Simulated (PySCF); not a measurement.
# TeH2: NMR shieldings, spin-spin couplings, relativistic core levels

Wanted: NMR shieldings, spin-spin couplings, relativistic core levels for TeH2 (`[TeH2]`).

Computed with PySCF 2.14.0 and routines of our own; the level stands in each step. Atoms count from 0.

## 1. The starting structure

3 atoms, charge 0, multiplicity 1; geometry from: GFN2-xTB.

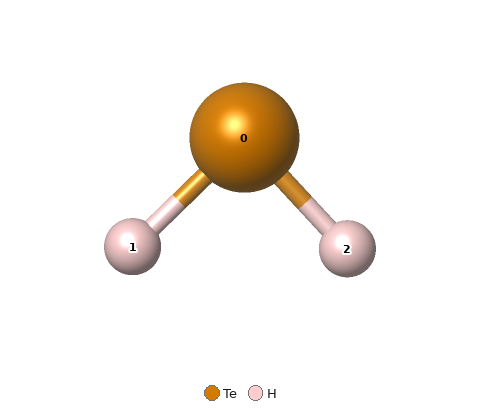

The starting geometry (tellurium orange, hydrogen pink).

## 2. Relaxing the molecule at PBE0-D3(BJ)/def2-SVP

The job: settings as JSON, then the geometry in Å.

```
{"job": {"xc": "PBE0", "basis": "def2-SVP", "d3": "d3bj", "grid": 1, "maxiter": 30, "shake": 0.01, "kind": "geom"}, "charge": 0, "multiplicity": 1}
Te     0.025190     0.761640     0.001890
H     -1.140560    -0.397860    -0.012470
H      1.121380    -0.398720    -0.008610
```

The run is started by

```sh
OMP_NUM_THREADS=1 python heavy_run.py task.json out
```

The driver reads the jobs from task.json and runs them one after another.

What it wrote:

```text
step   0  E = -269.20496010  max force = 0.021204
step   1  E = -269.20651743  max force = 0.007198
step   2  E = -269.20672397  max force = 0.002140
step   3  E = -269.20674208  max force = 0.000165
step   4  E = -269.20674224  max force = 0.000041
optimisation converged
```

Run time: 2.5 s. Hardware: 1 thread of Intel Xeon 6975P-C, shared host; peak memory 0.25 GiB.

Along the way:

| step | energy from step 0 (eV) | largest force component (eV/Å) |
| --- | --- | --- |
| 0 | 0.0000 | 1.0904 |
| 1 | -0.0424 | 0.3701 |
| 2 | -0.0480 | 0.1100 |
| 3 | -0.0485 | 0.0085 |
| 4 | -0.0485 | 0.0021 |

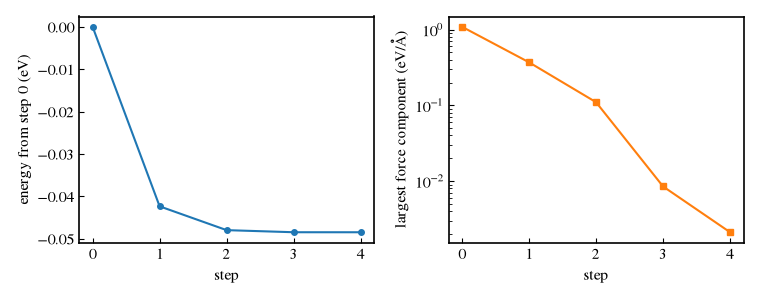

Energy and largest force along the relaxation.

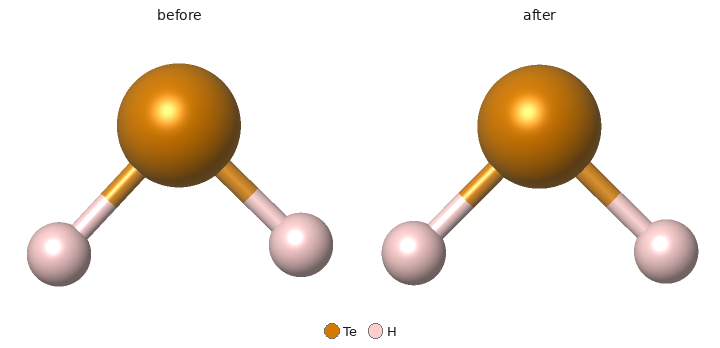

Before and after, at one scale.

Distances of close pairs at the start and the end, largest changes first:

| bond | before (Å) | after (Å) | change (Å) |
| --- | --- | --- | --- |
| Te0–H2 | 1.596 | 1.664 | +0.067 |
| Te0–H1 | 1.644 | 1.663 | +0.019 |

The next job starts from the end point, and lists it.

| at the end point | value |
| --- | --- |
| point group (found at 0.08 Å tolerance) | C2v |
| rotational constants (GHz, main isotopes) | 184.8, 180.5, 91.309 |
| dipole moment (D) | 0.35 |

## 3. NMR shieldings: PBE0/pcJ-1 Te:dyall-v2z, spin–orbit

The job: settings as JSON, then the geometry in Å.

```
{"job": {"kind": "hnmr", "xc": "PBE0", "basis": {"default": "pcJ-1", "Te": "dyall-v2z"}, "rel": "so"}, "charge": 0, "multiplicity": 1}
Te     0.063144     0.705074     0.064530
H     -1.153936    -0.428517     0.044910
H      1.202057    -0.507192     0.040977
```

Method: PBE0/pcJ-1 Te:dyall-v2z GIAO NMR shielding, X2C with spin-orbit coupling, screened-nuclear two-electron part, Gaussian nuclei, gas phase.

What it wrote:

```text
spin-free SCF
coarse grid: 12976 points
cycle   1  E = -6794.6443134713  dE = -3.613e-01  |g| = 2.203e-01  |ddm| = 1.419e+00
cycle   2  E = -6794.6458096800  dE = -1.496e-03  |g| = 1.361e-01  |ddm| = 3.807e-01
cycle   3  E = -6794.6498482229  dE = -4.039e-03  |g| = 6.421e-02  |ddm| = 2.327e-01
cycle   4  E = -6794.6502816439  dE = -4.334e-04  |g| = 9.510e-03  |ddm| = 4.125e-02
cycle   5  E = -6794.6503125040  dE = -3.086e-05  |g| = 5.544e-04  |ddm| = 1.451e-02
cycle   6  E = -6794.6503125887  dE = -8.468e-08  |g| = 2.154e-04  |ddm| = 9.097e-04
final grid: 24792 points
cycle   7  E = -6794.6509600306  dE = -3.275e-06  |g| = 2.656e-03  |ddm| = 4.875e-04
cycle   8  E = -6794.6509600314  dE = -7.312e-10  |g| = 2.411e-04  |ddm| = 3.704e-04
cycle   9  E = -6794.6509600316  dE = -2.910e-10  |g| = 2.502e-04  |ddm| = 3.274e-04
cycle  10  E = -6794.6509600354  dE = -3.728e-09  |g| = 7.134e-06  |ddm| = 1.508e-04
converged SCF energy = -6794.6509600354
two-component SCF
cycle   1  E = -6793.8228257542  dE = -6.794e+03  |FDS-SDF| = 1.134e+02
cycle   2  E = -6795.7373105570  dE = -1.914e+00  |FDS-SDF| = 3.736e-01
cycle   3  E = -6795.7380690190  dE = -7.585e-04  |FDS-SDF| = 1.382e-02
cycle   4  E = -6795.7381144544  dE = -4.544e-05  |FDS-SDF| = 7.513e-03
cycle   5  E = -6795.7381217306  dE = -7.276e-06  |FDS-SDF| = 1.925e-03
cycle   6  E = -6795.7381249948  dE = -3.264e-06  |FDS-SDF| = 6.701e-04
cycle   7  E = -6795.7381254399  dE = -4.451e-07  |FDS-SDF| = 1.424e-04
cycle   8  E = -6795.7381254575  dE = -1.756e-08  |FDS-SDF| = 2.956e-05
converged, E = -6795.7381254575

Field gradients (au) and densities at the nuclei (bohr^-3)
atom        Vxx        Vyy        Vzz        centre      nuclear mean
  0 Te     2.5058     7.2314    -9.7372     224908.332     218097.362
  1 H     -0.0609    -0.0856     0.1466          0.383          0.383
  2 H     -0.0609    -0.0856     0.1465          0.383          0.383
without picture change
  0 Te                         -10.5513                    485641.031

Core orbital energies (eV)
atom   shell        mean    spread
  0 Te 1s       -31665.339   0.000
  0 Te 2s        -4880.104   0.000
  0 Te 3s         -981.552   0.000
  0 Te 4s         -171.204   0.000
  0 Te 5s          -17.985   0.000
  0 Te 2p1/2     -4568.800   0.000
  0 Te 2p3/2     -4294.811   0.031
  0 Te 3p1/2      -853.404   0.000
  0 Te 3p3/2      -801.792   0.090
  0 Te 4p1/2      -126.604   0.000
  0 Te 4p3/2      -116.760   0.248
  0 Te 3d3/2      -576.450   0.088
  0 Te 3d5/2      -565.809   0.116
  0 Te 4d3/2       -45.190   0.328
  0 Te 4d5/2       -43.678   0.422

Shielding tensors (ppm)
atom      isotropic    diamagn.    paramagn.     s11        s22        s33       span
  0 Te     4633.71     4966.87     -333.16    3534.28    4934.16    5432.70    1898.42
  1 H        38.26       28.36        9.90      22.37      41.17      51.24      28.87
  2 H        38.26       28.34        9.92      22.37      41.16      51.26      28.88
```

It took 19 s on 1 thread of Intel Xeon 6975P-C, shared host; peak memory 0.69 GiB.

In short:

| quantity | value |
| --- | --- |
| energy from spin-orbit coupling | -1.0872 Eh |

## 4. Spin-spin couplings: PBE0/pcJ-1 Te:dyall-v2z, spin–orbit

The job: settings as JSON, then the geometry in Å.

```
{"job": {"kind": "hj", "xc": "PBE0", "basis": {"default": "pcJ-1", "Te": "dyall-v2z"}, "rel": "so", "atoms": [0]}, "charge": 0, "multiplicity": 1}
Te     0.063144     0.705074     0.064530
H     -1.153936    -0.428517     0.044910
H      1.202057    -0.507192     0.040977
```

Level: PBE0/pcJ-1 Te:dyall-v2z indirect spin-spin coupling, X2C with spin-orbit coupling, screened-nuclear two-electron part, Gaussian nuclei, gas phase.

What it wrote:

```text
spin-free SCF
coarse grid: 12976 points
cycle   1  E = -6794.6443134713  dE = -3.613e-01  |g| = 2.203e-01  |ddm| = 1.419e+00
cycle   2  E = -6794.6458096800  dE = -1.496e-03  |g| = 1.361e-01  |ddm| = 3.807e-01
cycle   3  E = -6794.6498482229  dE = -4.039e-03  |g| = 6.421e-02  |ddm| = 2.327e-01
cycle   4  E = -6794.6502816439  dE = -4.334e-04  |g| = 9.510e-03  |ddm| = 4.125e-02
cycle   5  E = -6794.6503125040  dE = -3.086e-05  |g| = 5.544e-04  |ddm| = 1.451e-02
cycle   6  E = -6794.6503125887  dE = -8.468e-08  |g| = 2.154e-04  |ddm| = 9.097e-04
final grid: 24792 points
cycle   7  E = -6794.6509600306  dE = -3.275e-06  |g| = 2.656e-03  |ddm| = 4.875e-04
cycle   8  E = -6794.6509600314  dE = -7.312e-10  |g| = 2.411e-04  |ddm| = 3.704e-04
cycle   9  E = -6794.6509600316  dE = -2.910e-10  |g| = 2.502e-04  |ddm| = 3.274e-04
cycle  10  E = -6794.6509600354  dE = -3.728e-09  |g| = 7.134e-06  |ddm| = 1.508e-04
converged SCF energy = -6794.6509600354
two-component SCF
cycle   1  E = -6793.8228257542  dE = -6.794e+03  |FDS-SDF| = 1.134e+02
cycle   2  E = -6795.7373105570  dE = -1.914e+00  |FDS-SDF| = 3.736e-01
cycle   3  E = -6795.7380690190  dE = -7.585e-04  |FDS-SDF| = 1.382e-02
cycle   4  E = -6795.7381144544  dE = -4.544e-05  |FDS-SDF| = 7.513e-03
cycle   5  E = -6795.7381217306  dE = -7.276e-06  |FDS-SDF| = 1.925e-03
cycle   6  E = -6795.7381249948  dE = -3.264e-06  |FDS-SDF| = 6.701e-04
cycle   7  E = -6795.7381254399  dE = -4.451e-07  |FDS-SDF| = 1.424e-04
cycle   8  E = -6795.7381254575  dE = -1.756e-08  |FDS-SDF| = 2.956e-05
converged, E = -6795.7381254575

Indirect spin-spin couplings
  i        j     bonds      J/Hz   K/1e19 T2/J   anisotropy/Hz
  0 125Te   1   1H    1      222.03      -58.10      -912.0
  0 125Te   2   1H    1      222.34      -58.18      -912.2
```

Run time: 14 s. Hardware: 1 thread of Intel Xeon 6975P-C, shared host; peak memory 0.53 GiB.

In short:

| quantity | value |
| --- | --- |
| energy from spin-orbit coupling | -1.0872 Eh |

## 5. Relativistic core levels: PBE0/pcJ-1 Te:dyall-v2z, spin–orbit

The job: settings as JSON, then the geometry in Å.

```
{"job": {"kind": "hxps", "xc": "PBE0", "basis": {"default": "pcJ-1", "Te": "dyall-v2z"}, "rel": "so", "holes": [[0, "3d"], [0, "4d"]]}, "charge": 0, "multiplicity": 1}
Te     0.063144     0.705074     0.064530
H     -1.153936    -0.428517     0.044910
H      1.202057    -0.507192     0.040977
```

With the program's defaults for keys left out, this is: PBE0/pcJ-1 Te:dyall-v2z core ionisation, delta-SCF with one localised hole, X2C with spin-orbit coupling, screened-nuclear two-electron part, Gaussian nuclei, gas phase.

What it wrote:

```text
spin-free SCF
coarse grid: 12976 points
cycle   1  E = -6794.6443134713  dE = -3.613e-01  |g| = 2.203e-01  |ddm| = 1.419e+00
cycle   2  E = -6794.6458096800  dE = -1.496e-03  |g| = 1.361e-01  |ddm| = 3.807e-01
cycle   3  E = -6794.6498482229  dE = -4.039e-03  |g| = 6.421e-02  |ddm| = 2.327e-01
cycle   4  E = -6794.6502816439  dE = -4.334e-04  |g| = 9.510e-03  |ddm| = 4.125e-02
cycle   5  E = -6794.6503125040  dE = -3.086e-05  |g| = 5.544e-04  |ddm| = 1.451e-02
cycle   6  E = -6794.6503125887  dE = -8.468e-08  |g| = 2.154e-04  |ddm| = 9.097e-04
final grid: 24792 points
cycle   7  E = -6794.6509600306  dE = -3.275e-06  |g| = 2.656e-03  |ddm| = 4.875e-04
cycle   8  E = -6794.6509600314  dE = -7.312e-10  |g| = 2.411e-04  |ddm| = 3.704e-04
cycle   9  E = -6794.6509600316  dE = -2.910e-10  |g| = 2.502e-04  |ddm| = 3.274e-04
cycle  10  E = -6794.6509600354  dE = -3.728e-09  |g| = 7.134e-06  |ddm| = 1.508e-04
converged SCF energy = -6794.6509600354
two-component SCF
cycle   1  E = -6793.8228257542  dE = -6.794e+03  |FDS-SDF| = 1.134e+02
cycle   2  E = -6795.7373105570  dE = -1.914e+00  |FDS-SDF| = 3.736e-01
cycle   3  E = -6795.7380690190  dE = -7.585e-04  |FDS-SDF| = 1.382e-02
cycle   4  E = -6795.7381144544  dE = -4.544e-05  |FDS-SDF| = 7.513e-03
cycle   5  E = -6795.7381217306  dE = -7.276e-06  |FDS-SDF| = 1.925e-03
cycle   6  E = -6795.7381249948  dE = -3.264e-06  |FDS-SDF| = 6.701e-04
cycle   7  E = -6795.7381254399  dE = -4.451e-07  |FDS-SDF| = 1.424e-04
cycle   8  E = -6795.7381254575  dE = -1.756e-08  |FDS-SDF| = 2.956e-05
converged, E = -6795.7381254575

Field gradients (au) and densities at the nuclei (bohr^-3)
atom        Vxx        Vyy        Vzz        centre      nuclear mean
  0 Te     2.5058     7.2314    -9.7372     224908.332     218097.362
  1 H     -0.0609    -0.0856     0.1466          0.383          0.383
  2 H     -0.0609    -0.0856     0.1465          0.383          0.383
without picture change
  0 Te                         -10.5513                    485641.031

Core orbital energies (eV)
atom   shell        mean    spread
  0 Te 1s       -31665.339   0.000
  0 Te 2s        -4880.104   0.000
  0 Te 3s         -981.552   0.000
  0 Te 4s         -171.204   0.000
  0 Te 5s          -17.985   0.000
  0 Te 2p1/2     -4568.800   0.000
  0 Te 2p3/2     -4294.811   0.031
  0 Te 3p1/2      -853.404   0.000
  0 Te 3p3/2      -801.792   0.090
  0 Te 4p1/2      -126.604   0.000
  0 Te 4p3/2      -116.760   0.248
  0 Te 3d3/2      -576.450   0.088
  0 Te 3d5/2      -565.809   0.116
  0 Te 4d3/2       -45.190   0.328
  0 Te 4d5/2       -43.678   0.422

hole in 3d5/2 of atom 0
cycle   1  E = -6773.8174342314  dE = -6.774e+03  |FDS-SDF| = 4.653e+00
cycle   2  E = -6774.0498028736  dE = -2.324e-01  |FDS-SDF| = 3.480e+00
cycle   3  E = -6774.4897638944  dE = -4.400e-01  |FDS-SDF| = 1.182e-01
cycle   4  E = -6774.4912901774  dE = -1.526e-03  |FDS-SDF| = 5.110e-02
cycle   5  E = -6774.4918136272  dE = -5.234e-04  |FDS-SDF| = 4.208e-03
cycle   6  E = -6774.4918193912  dE = -5.764e-06  |FDS-SDF| = 5.784e-04
cycle   7  E = -6774.4918195045  dE = -1.133e-07  |FDS-SDF| = 1.208e-04
cycle   8  E = -6774.4918195232  dE = -1.876e-08  |FDS-SDF| = 5.272e-05
converged, E = -6774.4918195232
hole in 4d5/2 of atom 0
cycle   1  E = -6793.7835950904  dE = -6.794e+03  |FDS-SDF| = 1.176e+00
cycle   2  E = -6793.8631988551  dE = -7.960e-02  |FDS-SDF| = 1.193e+00
cycle   3  E = -6793.9636171368  dE = -1.004e-01  |FDS-SDF| = 9.182e-02
cycle   4  E = -6793.9649338607  dE = -1.317e-03  |FDS-SDF| = 6.457e-03
cycle   5  E = -6793.9649408307  dE = -6.970e-06  |FDS-SDF| = 2.012e-03
cycle   6  E = -6793.9649426003  dE = -1.770e-06  |FDS-SDF| = 7.854e-04
cycle   7  E = -6793.9649431827  dE = -5.823e-07  |FDS-SDF| = 3.408e-04
cycle   8  E = -6793.9649433792  dE = -1.966e-07  |FDS-SDF| = 5.255e-05
cycle   9  E = -6793.9649433834  dE = -4.185e-09  |FDS-SDF| = 1.282e-05
converged, E = -6793.9649433834

Core binding energies (eV)
atom   line    delta-SCF   -orbital   splitting
  0 Te 3d5/2      578.08     565.81    10.641
  0 Te 4d5/2      48.021      43.68     1.512
```

Wall time 16 s (1 thread of Intel Xeon 6975P-C, shared host); peak memory 0.62 GiB.

From this job:

| quantity | value |
| --- | --- |
| energy from spin-orbit coupling | -1.0872 Eh |

(Continued in part 2 of 2.)
